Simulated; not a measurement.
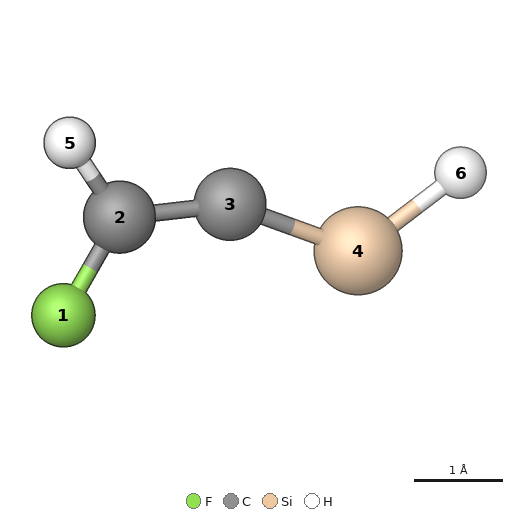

The view is orthographic, and the bar gives the scale. Charge +1, singlet. The computed structure is the end point of a PBE0-D4/def2-TZVP optimisation. No frequency run is at hand to confirm it as a minimum.

Give an XYZ file in the frame of the picture: x to the right, y up, z towards the viewer, origin at the mean of the atomic positions.

```xyz
6
C2H2FSi
F   -1.75  -1.12   0.38
C   -1.11   0.00   0.40
C    0.15   0.15  -0.02
Si   1.61  -0.38  -0.67
H   -1.68   0.85   0.80
H    2.77   0.51  -0.89
```

The PBE0-D4/def2-TZVP run behind this (6 atoms in its input) took 16 s (wall time) on 2 threads of Arm Neoverse V1. The host was shared, and the program was a development build.
